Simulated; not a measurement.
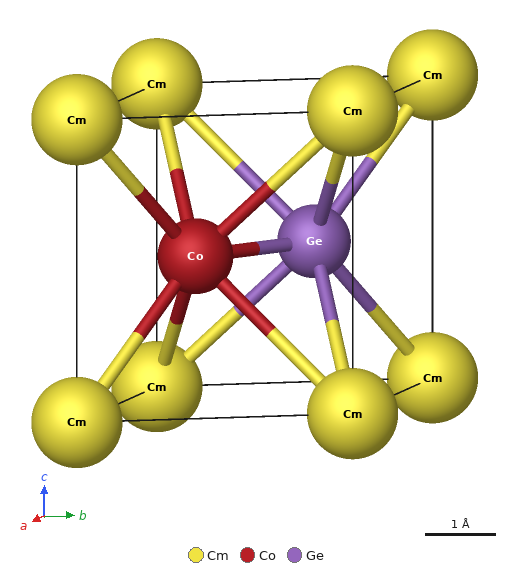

This is the input geometry for a relaxation of crystalline CmCoGe (built on the BaPtSb type) (coarse preliminary run). The picture is a ball-and-stick view of the cell of the calculation, seen slightly off an axis.

These are results of an electronic-structure code, DFT PBEsol, scalar-relativistic, plane waves, PAW, not measurements.

Input
```yaml
crystal:
  lattice:
    - [4.0991133278, 0.0, 0.0]
    - [-2.0495566639, 3.5499362749, 0.0]
    - [0.0, 0.0, 4.4145687967]
  atoms:
    - { symbol: Cm, position: [0.0, 0.0, 0.0], spin: 7.48 }
    - { symbol: Co, position: [0.6666666667, 0.3333333333, 0.5], spin: 0.36 }
    - { symbol: Ge, position: [0.3333333333, 0.6666666667, 0.5] }
basis:
  ecutwfc: 420
  ecutrho_ratio: 4
kpoints:
  mp_grid: { grid: [6, 6, 4] }
hamiltonian:
  xc: pbesol
scf:
  occupations: { method: gaussian, width: 0.05 }
  lower_state_search: "off"
output:
  forces: true
  stress: true
  eigenvalues: true
  populations: true
magnetization:
  spin_polarized: true
relax:
  f_tol: 0.04
  max_steps: 40
  cell: { stress_tol: 0.4, fix: [volume] }
checkpoint:
  read: start.run
  write: ck
  compress: false
  write_wavefunctions: false
  write_every: 100000
```

Where does the relaxation end?

Answer. Over 2 accepted moves (3 points after the start) the energy falls by 1.8 meV per atom. All forces vanish by symmetry, so only the cell relaxes. The pressure goes from −10.63 to −11.10 GPa. The SCF was repeated once at an unchanged geometry on a basis and grid sized afresh for the cell, which shifted the energy by less than 0.05 meV per atom at most. The atoms keep their places relative to the cell (all moves are under 0.005 Å). The drawn cell changes at constant volume: a = b 4.099 → 4.131 Å (+0.8 %), c 4.415 → 4.346 Å (−1.6 %). Among the contacts that change: Co2–Ge3 2.367 → 2.385 Å, Cm1–Co2 3.236 → 3.227 Å, Cm1–Ge3 3.236 → 3.227 Å. The space group stays P-6m2 (No. 187). The run may lie on a higher electronic state than the lowest, so the end point isn't shown to be the ground-state structure.

Final geometry:

```
CELL_PARAMETERS angstrom
4.13142 0.00000 0.00000
-2.06571 3.57792 0.00000
0.00000 0.00000 4.34579
ATOMIC_POSITIONS crystal
Cm 0.00000 0.00000 0.00000
Co 0.66667 0.33333 0.50000
Ge 0.33333 0.66667 0.50000
```

After the run, drawn alike:

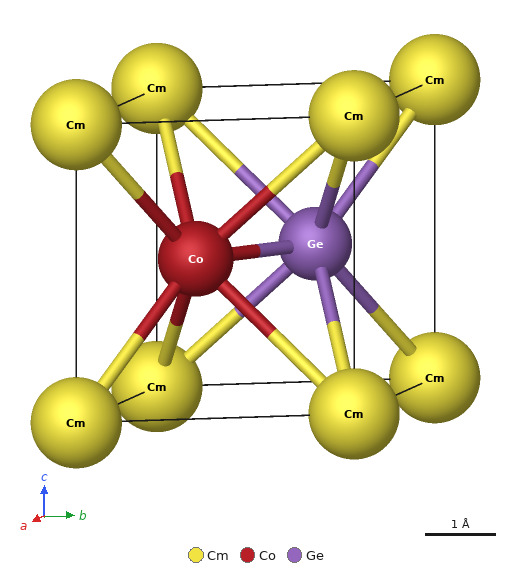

Time and hardware: the PBEsol fixed-volume relaxation behind this (3 atoms in its input) took 15 s (wall time) on 4 threads (processor not recorded). The program was a development build.
